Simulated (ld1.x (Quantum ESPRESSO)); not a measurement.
# Terbium: generating and testing an ultrasoft potential

Task: generate the file, and judge it by its errors in other configurations, its logarithmic derivatives, its ghosts and its cutoff.

The numbers are computed with ld1.x (Quantum ESPRESSO) 7.5 (PBEsol, scalar-relativistic, spin-unpolarised reference atom).

## Step 1: Starting point

The settings as typed:

* element: terbium (Tb, Z = 65)
* type: ultrasoft
* frozen core: [Kr] 4d10
* valence charge: 19
* reference configuration: 4f9 5s2 5p6 5d0 6s1.75 6p0.25
* partial waves: 5s (bound): rcut 1.75, rcutus 2.35 bohr; 6s (bound): rcut 1.75, rcutus 2.35 bohr; 5p (bound): rcut 2.25, rcutus 2.40 bohr; 6p (bound): rcut 2.25, rcutus 2.40 bohr; 5d (bound, empty): rcut 2.90, rcutus 3.90 bohr; 5d channel at 1.4 Ry: rcut 2.90, rcutus 3.90 bohr; 4f (bound): rcut 1.10, rcutus 1.45 bohr; 4f channel at 0.3 Ry: rcut 1.10, rcutus 1.45 bohr
* local potential: all-electron potential smoothed inside 2.95 bohr (lloc = -2)
* core correction: a·sin(br)/r model core, default radius (core density twice the valence density)
* augmentation charge: PSQ, radius 1.10 bohr

## Step 2: The generation run

Tb.in

```
 &input
   title='Tb', zed=65., rel=1, dft='PBESOL', iswitch=3,
   config='[Xe] 4f9 5d0 6s1.75 6p0.25',
   nld=4, rlderiv=4.25, eminld=-6.0, emaxld=5.0, deld=0.02
 /
 &inputp
   pseudotype=3, tm=.true., lloc=-2, rcloc=2.95,
   nlcc=.true.,
   which_augfun='PSQ', rmatch_augfun=1.10,
   file_pseudopw='Tb.UPF', file_wfcaegen='ae.wfc', file_wfcncgen='nc.wfc', file_beta='beta', file_chi='chi', file_wfcusgen='us.wfc'
 /
8
5S  1  0   2.00   0.00  1.75  2.35  0.0
6S  2  0   1.75   0.00  1.75  2.35  0.0
5P  2  1   6.00   0.00  2.25  2.40  0.0
6P  3  1   0.25   0.00  2.25  2.40  0.0
5D  3  2   0.00   0.00  2.90  3.90  0.0
5D  3  2   0.00   1.40  2.90  3.90  0.0
4F  4  3   9.00   0.00  1.10  1.45  0.0
4F  4  3   0.00   0.30  1.10  1.45  0.0
 &test
   configts(1)='4f9 5s2 5p6 5d0 6s1.75 6p0.25'
 /
```

Command:

```sh
$ ld1.x < Tb.in > Tb.out
```

Output in Tb.out (without the banner and most projector matrices):

```text
     Program LD1 v.7.5
     --------------------------- All-electron run ----------------------------

     Tb
     scalar relativistic calculation

     atomic number is 65.00
     dft =PBESOL   lsd =0 sic =0 latt =0  beta=0.20 tr2=1.0E-14
     Exchange-correlation= PBESOL
                           (   1   4  10   8   0   0   0)
     mesh =1263 r(mesh) =  99.54529 a.u. xmin = -7.00 dx = 0.01250
     1 Ry =  13.60569312 eV, c = 137.03599908

     n l     nl                  e(Ry)          e(Ha)          e(eV)
     1 0     1S 1( 2.00)     -3810.2618     -1905.1309    -51841.2522
     2 0     2S 1( 2.00)      -631.6629      -315.8315     -8594.2120
     2 1     2P 1( 6.00)      -561.3344      -280.6672     -7637.3430
     3 0     3S 1( 2.00)      -140.1026       -70.0513     -1906.1935
     3 1     3P 1( 6.00)      -118.4182       -59.2091     -1611.1612
     4 0     4S 1( 2.00)       -27.7494       -13.8747      -377.5495
     4 1     4P 1( 6.00)       -20.6102       -10.3051      -280.4166
     3 2     3D 1(10.00)       -90.1606       -45.0803     -1226.6978
     5 0     5S 1( 2.00)        -3.5204        -1.7602       -47.8977
     5 1     5P 1( 6.00)        -1.8541        -0.9271       -25.2270
     4 2     4D 1(10.00)       -10.8161        -5.4081      -147.1610
     4 3     4F 1( 9.00)        -0.2524        -0.1262        -3.4347
     5 2     5D 1( 0.00)        -0.1165        -0.0583        -1.5853
     6 0     6S 1( 1.75)        -0.2890        -0.1445        -3.9315
     6 1     6P 1( 0.25)        -0.0977        -0.0489        -1.3297

     final scf error:  5.5E-15 reached in  33 iterations

     Etot =  -23409.982397 Ry,  -11704.991198 Ha, -318509.036505 eV

     Ekin =   25196.509903 Ry,   12598.254952 Ha,  342815.981515 eV
     Encl =  -57219.532958 Ry,  -28609.766479 Ha, -778511.406073 eV
     Eh   =    9116.875886 Ry,    4558.437943 Ha,  124041.415552 eV
     Exc  =    -503.835228 Ry,    -251.917614 Ha,   -6855.027499 eV

     normalization and overlap integrals

     s(1S/1S) =  1.000000  <r> =   0.0215  <r2> =    0.0006  r(max) =   0.0136
     s(2S/2S) =  1.000000  <r> =   0.0915  <r2> =    0.0099  r(max) =   0.0772
     s(2P/2P) =  1.000000  <r> =   0.0809  <r2> =    0.0080  r(max) =   0.0632
     s(3S/3S) =  1.000000  <r> =   0.2395  <r2> =    0.0655  r(max) =   0.2205
     s(3P/3P) =  1.000000  <r> =   0.2382  <r2> =    0.0657  r(max) =   0.2150
     s(4S/4S) =  1.000000  <r> =   0.5416  <r2> =    0.3311  r(max) =   0.5031
     s(4P/4P) =  1.000000  <r> =   0.5738  <r2> =    0.3746  r(max) =   0.5289
     s(3D/3D) =  1.000000  <r> =   0.2166  <r2> =    0.0551  r(max) =   0.1761
     s(5S/5S) =  1.000000  <r> =   1.3262  <r2> =    1.9818  r(max) =   1.1772
     s(5P/5P) =  1.000000  <r> =   1.5724  <r2> =    2.8195  r(max) =   1.3507
     s(4D/4D) =  1.000000  <r> =   0.6240  <r2> =    0.4521  r(max) =   0.5491
     s(4F/4F) =  1.000000  <r> =   0.9087  <r2> =    1.1577  r(max) =   0.5561
     s(5D/5D) =  1.000000  <r> =   3.3497  <r2> =   14.3449  r(max) =   2.1183
     s(6S/6S) =  1.000000  <r> =   4.1238  <r2> =   19.3550  r(max) =   3.4925
     s(6P/6P) =  1.000000  <r> =   5.8544  <r2> =   39.6055  r(max) =   4.7737

     ------------------------ End of All-electron run ------------------------

     --------------------- Generating US pseudopotential ---------------------

      Generating local potential from pseudized AE potential:
      Matching radius rcloc =   2.9500
      Enforcing V''(0)=0 (lloc=-2)

      Local pseudo, rcloc= 2.932 Estimated cut-off energy=     4.02 Ry

      Computing core charge for nlcc:

       r > 0.79 : true rho core
       r < 0.79 : rho core = a sin(br)/r    a=  46.21  b=   3.33

      Integrated core pseudo-charge :  14.77
      Wfc-us  5S rcutus= 2.341  Estimated cut-off energy=    10.29 Ry
      Wfc-us  6S rcutus= 2.341  Estimated cut-off energy=    20.93 Ry
      Wfc-us  5P rcutus= 2.400  Estimated cut-off energy=    14.70 Ry
      Wfc-us  6P rcutus= 2.400  Estimated cut-off energy=    26.83 Ry
      Wfc-us  5D rcutus= 3.860  Estimated cut-off energy=     7.70 Ry
      Wfc-us  5D rcutus= 3.860  Estimated cut-off energy=     7.63 Ry
      Wfc-us  4F rcutus= 1.456  Estimated cut-off energy=    75.02 Ry
      Wfc-us  4F rcutus= 1.456  Estimated cut-off energy=    86.63 Ry

     Q pseudized with Bessel functions
     Expected ecutrho=     461.7799 due to l1=  3   l2=  3

     ------------------- End of pseudopotential generation -------------------

     [... the all-electron block is printed once more ...]


     Computing logarithmic derivative in   4.23923
     Computing logarithmic derivative in   4.23923
     Computing the partial wave expansion
     R is outside the sphere for l=    0 j= 0.00
     R is outside the sphere for l=    0 j= 0.00
     R is outside the sphere for l=    1 j= 0.00
     R is outside the sphere for l=    1 j= 0.00
     R is outside the sphere for l=    2 j= 0.00
     R is outside the sphere for l=    2 j= 0.00
     R is outside the sphere for l=    3 j= 0.00
     R is outside the sphere for l=    3 j= 0.00

     ---------------------- Testing the pseudopotential ----------------------

     Tb
     scalar relativistic calculation

     atomic number is 65.00   valence charge is 19.00
     dft =PBESOL   lsd =0 sic =0 latt =0  beta=0.20 tr2=1.0E-14
     mesh =1263 r(mesh) =  99.54529 xmin = -7.00 dx = 0.01250

     n l     nl             e AE (Ry)        e PS (Ry)    De AE-PS (Ry)
     4 3     4F   1( 9.00)       -0.25244       -0.25241       -0.00003
     1 0     5S   1( 2.00)       -3.52042       -3.52039       -0.00003
     2 1     5P   1( 6.00)       -1.85415       -1.85413       -0.00002
     3 2     5D   1( 0.00)       -0.11651       -0.11650       -0.00001
     2 0     6S   1( 1.75)       -0.28896       -0.28895       -0.00000
     3 1     6P   1( 0.25)       -0.09773       -0.09773       -0.00000

     eps = 9.6E-15  iter = 12

     Etot =  -23409.982397 Ry,  -11704.991198 Ha, -318509.036505 eV
     Etotps =  -299.218441 Ry,    -149.609221 Ha,   -4071.074286 eV

     Ekin =      62.375133 Ry,      31.187566 Ha,     848.656918 eV
     Encl =    -483.042759 Ry,    -241.521379 Ha,   -6572.131542 eV
     Ehrt =     244.126247 Ry,     122.063123 Ha,    3321.506796 eV
     Ecxc =     -77.129907 Ry,     -38.564954 Ha,   -1049.405846 eV
     (Ecc =     -38.970318 Ry,     -19.485159 Ha,    -530.218188 eV)
     Epseu=     -45.547155 Ry,     -22.773577 Ha,    -619.700612 eV

     ---------------------- End of pseudopotential test ----------------------
```

Run time: 2.3 s. Hardware: 1 thread of Neoverse-V1, shared host. This counts the later configuration tests of the new file too.

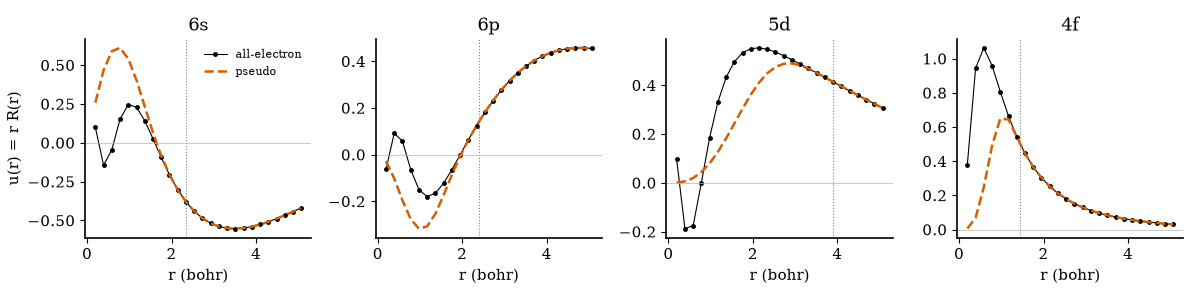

All-electron and pseudo partial waves (6s, 6p, 5d, 4f), with the matching radii dotted. The curves join 26 sampled radii, too few to resolve the innermost nodes.

## Step 3: Testing the new file in other configurations

Tb.test.in

```
 &input
   title='Tb', zed=65., rel=1, dft='PBESOL', iswitch=2,
   config='[Xe] 4f9 5d0 6s1.75 6p0.25'
 /
 &test
   file_pseudo='Tb.UPF', nconf=8,
   configts(1)='4f9 5s2 5p6 5d0 6s1.75 6p0.25',
   configts(2)='4f9 5s2 5p6 5d0 6s2 6p0',
   configts(3)='4f9 5s2 5p6 5d0 6s1 6p0',
   configts(4)='4f9 5s2 5p6 5d0 6s0 6p0',
   configts(5)='4f8 5s2 5p6 5d0 6s0 6p0',
   configts(6)='4f9 5s1 5p6 5d0 6s2 6p0',
   configts(7)='4f10 5s2 5p6 5d0 6s0 6p0',
   configts(8)='4f7 5s2 5p6 5d0 6s0 6p0'
 /
```

Command:

```sh
$ ld1.x < Tb.test.in > Tb.test.out
```

Tb.test.out, the pseudopotential blocks:

```text
     ---------------------- Testing the pseudopotential ----------------------

     Tb
     scalar relativistic calculation

     atomic number is 65.00   valence charge is 19.00
     dft =PBESOL   lsd =0 sic =0 latt =0  beta=0.20 tr2=1.0E-14
     mesh =1263 r(mesh) =  99.54529 xmin = -7.00 dx = 0.01250

     n l     nl             e AE (Ry)        e PS (Ry)    De AE-PS (Ry)
     4 3     4F   1( 9.00)       -0.25244       -0.25241       -0.00003
     1 0     5S   1( 2.00)       -3.52042       -3.52039       -0.00003
     2 1     5P   1( 6.00)       -1.85415       -1.85413       -0.00002
     3 2     5D   1( 0.00)       -0.11651       -0.11650       -0.00001
     2 0     6S   1( 1.75)       -0.28896       -0.28895       -0.00000
     3 1     6P   1( 0.25)       -0.09773       -0.09773       -0.00000

     eps = 6.2E-15  iter = 12

     Etot =  -23409.982397 Ry,  -11704.991198 Ha, -318509.036505 eV
     Etotps =  -299.218441 Ry,    -149.609220 Ha,   -4071.074278 eV

     Ekin =      62.375134 Ry,      31.187567 Ha,     848.656927 eV
     Encl =    -483.042759 Ry,    -241.521379 Ha,   -6572.131542 eV
     Ehrt =     244.126247 Ry,     122.063123 Ha,    3321.506796 eV
     Ecxc =     -77.129907 Ry,     -38.564954 Ha,   -1049.405846 eV
     (Ecc =     -38.970318 Ry,     -19.485159 Ha,    -530.218188 eV)
     Epseu=     -45.547155 Ry,     -22.773577 Ha,    -619.700613 eV

     ---------------------- End of pseudopotential test ----------------------

     ---------------------- Testing the pseudopotential ----------------------

     Tb
     [...]
     n l     nl             e AE (Ry)        e PS (Ry)    De AE-PS (Ry)
     4 3     4F   1( 9.00)       -0.22576       -0.22584        0.00009
     1 0     5S   1( 2.00)       -3.49275       -3.49287        0.00012
     2 1     5P   1( 6.00)       -1.82673       -1.82666       -0.00007
     3 2     5D   1( 0.00)       -0.09690       -0.09693        0.00003
     2 0     6S   1( 2.00)       -0.27360       -0.27359       -0.00000
     3 1     6P   1( 0.00)       -0.08480       -0.08481        0.00000

     eps = 3.3E-15  iter = 11

     Etot =  -23410.029872 Ry,  -11705.014936 Ha, -318509.682433 eV
     Etotps =  -299.265927 Ry,    -149.632964 Ha,   -4071.720366 eV
     dEtot_ae =      -0.047475 Ry
     dEtot_ps =      -0.047487 Ry,   Delta E=       0.000012 Ry

     [...]
     ---------------------- End of pseudopotential test ----------------------

     ---------------------- Testing the pseudopotential ----------------------

     Tb
     [...]
     n l     nl             e AE (Ry)        e PS (Ry)    De AE-PS (Ry)
     4 3     4F   1( 9.00)       -0.69342       -0.69275       -0.00066
     1 0     5S   1( 2.00)       -3.96553       -3.96478       -0.00075
     2 1     5P   1( 6.00)       -2.29830       -2.29853        0.00023
     3 2     5D   1( 0.00)       -0.51242       -0.51212       -0.00030
     2 0     6S   1( 1.00)       -0.64166       -0.64165       -0.00001
     3 1     6P   1( 0.00)       -0.39401       -0.39400       -0.00001

     eps = 4.8E-15  iter =  9

     Etot =  -23409.575763 Ry,  -11704.787881 Ha, -318503.503969 eV
     Etotps =  -298.811648 Ry,    -149.405824 Ha,   -4065.539586 eV
     dEtot_ae =       0.406634 Ry
     dEtot_ps =       0.406792 Ry,   Delta E=      -0.000158 Ry

     [...]
     ---------------------- End of pseudopotential test ----------------------

     ---------------------- Testing the pseudopotential ----------------------

     Tb
     [...]
     n l     nl             e AE (Ry)        e PS (Ry)    De AE-PS (Ry)
     4 3     4F   1( 9.00)       -1.23856       -1.23695       -0.00160
     1 0     5S   1( 2.00)       -4.51730       -4.51533       -0.00197
     2 1     5P   1( 6.00)       -2.84570       -2.84632        0.00061
     3 2     5D   1( 0.00)       -0.99389       -0.99321       -0.00068
     2 0     6S   1( 0.00)       -1.04021       -1.04025        0.00003
     3 1     6P   1( 0.00)       -0.72765       -0.72771        0.00006

     eps = 3.9E-15  iter =  9

     Etot =  -23408.736860 Ry,  -11704.368430 Ha, -318492.090118 eV
     Etotps =  -297.972424 Ry,    -148.986212 Ha,   -4054.121362 eV
     dEtot_ae =       1.245536 Ry
     dEtot_ps =       1.246016 Ry,   Delta E=      -0.000480 Ry

     [...]
     ---------------------- End of pseudopotential test ----------------------
```

4 tests gave no usable energy difference (4f8 5s2 5p6 5d0 6s0 6p0; 4f9 5s1 5p6 5d0 6s2 6p0; 4f10 5s2 5p6 5d0 6s0 6p0; 4f7 5s2 5p6 5d0 6s0 6p0); the test run stopped with "negative rho".

Energies count from the reference configuration 4f9 5s2 5p6 5d0 6s1.75 6p0.25; the error is all-electron less pseudo.

```tsv
valence configuration	charge	ΔE all-electron (eV)	error AE − PS (meV)
4f9 5s2 5p6 5d0 6s2 6p0	0	-0.646	+0.2
4f9 5s2 5p6 5d0 6s1 6p0	+1	5.533	-2.1
4f9 5s2 5p6 5d0 6s0 6p0	+2	16.946	-6.5
```

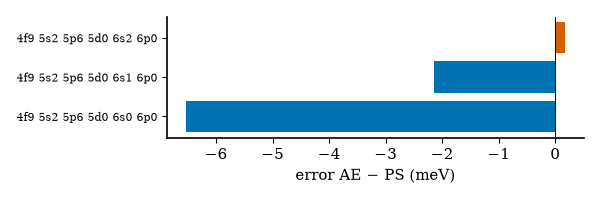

Error of the potential in each test configuration.

## Step 4: Does it scatter like the atom?

Taken from the files of the generation run. The phase is arctan(r·u′/u) with u = r·R, unwrapped, with energies in Ry. A pole is an energy at which the radial function vanishes at the test radius. The pseudo phase is shifted by a multiple of π to meet the all-electron one at the reference energy. Levels narrower than the energy grid can be missing from the poles. The last column is the largest difference on the grid between −1 and +1 Ry.

| channel | radius (bohr) | reference (Ry) | poles AE | poles PS | window around the reference with phases within 0.05 rad (Ry) | largest difference near zero (rad) |
| --- | --- | --- | --- | --- | --- | --- |
| s | 4.24 | -0.29 | -3.52, 0.32, 3.54 | -3.52, 0.32, 3.53 | the whole range | 0.000 |
| p | 4.24 | -0.10 | -1.84, 0.98, 4.43 | -1.84, 0.98, 4.43 | the whole range | 0.000 |
| d | 4.24 | -0.12 | 0.09, 2.28 | 0.09, 2.17, 4.32 | below 2.4 | 0.007 |
| f | 4.24 | -0.25 | -0.25, 1.68, 4.35 | -0.25, 1.69, 4.61 | below 2.5 | 0.001 |

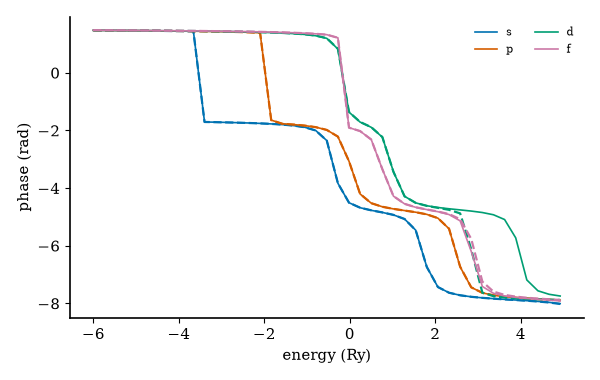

All-electron (solid) and pseudo (dashed) phases against energy.

## Step 5: Cutoff and ghost test in a Bessel basis

This step uses the generator's waves and projectors in a separate script. Basis: spherical Bessel functions vanishing at 20 bohr, q² up to the cutoff; potential fixed at the reference.

All-electron valence levels (Ry): 5s -3.5204, 6s -0.2890, 5p -1.8541, 6p -0.0977, 5d -0.1165, 4f -0.2524. The lowest levels of each channel (Ry) by cutoff; the last column sums, over occupied levels, occupation times the distance from the level at 400 Ry. A positive value at high cutoff is not a bound level.

| cutoff (Ry) | s #1 | s #2 | p #1 | p #2 | d #1 | f #1 | Σ f·Δε (mRy) |
| --- | --- | --- | --- | --- | --- | --- | --- |
| 8 | -3.5146 | -0.2614 | -1.8214 | -0.0836 | -0.1164 | 0.0849 | 3296.2 |
| 18 | -3.5203 | -0.2887 | -1.8538 | -0.0962 | -0.1165 | 0.0849 | 3039.3 |
| 40 | -3.5204 | -0.2889 | -1.8541 | -0.0977 | -0.1165 | -0.0875 | 1485.0 |
| 60 | -3.5204 | -0.2890 | -1.8542 | -0.0977 | -0.1165 | -0.2488 | 32.7 |
| 80 | -3.5204 | -0.2890 | -1.8542 | -0.0977 | -0.1165 | -0.2514 | 9.7 |
| 110 | -3.5204 | -0.2890 | -1.8542 | -0.0977 | -0.1165 | -0.2523 | 1.3 |
| 140 | -3.5204 | -0.2890 | -1.8542 | -0.0977 | -0.1165 | -0.2524 | 0.6 |
| 180 | -3.5204 | -0.2890 | -1.8542 | -0.0977 | -0.1165 | -0.2525 | 0.3 |
| 400 | -3.5204 | -0.2890 | -1.8542 | -0.0977 | -0.1165 | -0.2525 | 0.0 |

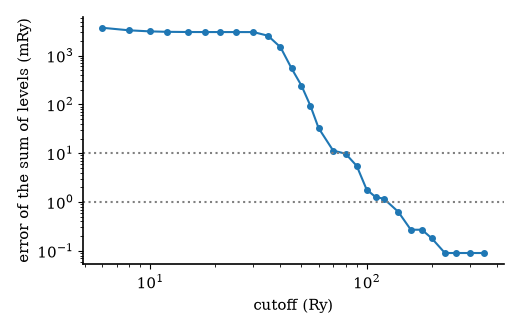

Occupation-weighted error of the valence levels against the cutoff; the dotted lines mark 10 and 1 mRy.

The sum stays within 10 mRy from 80 Ry and within 1 mRy from 140 Ry. The sum leaves out empty levels, which can need more. Ghost test: no level below the all-electron spectrum of its channel (s, p, d, f tested).

## Step 6: Outcome

| quantity | value |
| --- | --- |
| cutoffs for 10 and 1 mRy, occupied levels | 80 Ry and 140 Ry |
| bound ghosts | none found |
| largest test error (AE − PS) | -6.5 meV, for 4f9 5s2 5p6 5d0 6s0 6p0 (4 tests unsolved) |
| largest phase difference near zero energy, channels read | 0.007 rad |
| lowest eigenvalue of the overlap (Bessel basis) | 0.097 (s) |
| density cutoff estimated by the generator | 462 Ry |

The worst unpolarised test, 4f9 5s2 5p6 5d0 6s0 6p0, is off by 6.5 meV on 16.9 eV; by total energies transferability rates as good where solved. The test run broke off, so later configurations gave nothing; the verdict rests on few tests. By its cutoff, 80 Ry for the looser tolerance, it is hard. The slowest occupied level is 4f: taken alone it needs 90 Ry to come within 1 mRy, against 21 Ry for 6p. The Bessel-basis test finds no level below the valence levels. Near zero energy the phases of the channels with partial waves agree within 0.007 rad. All of this concerns the isolated atom, not yet a solid.
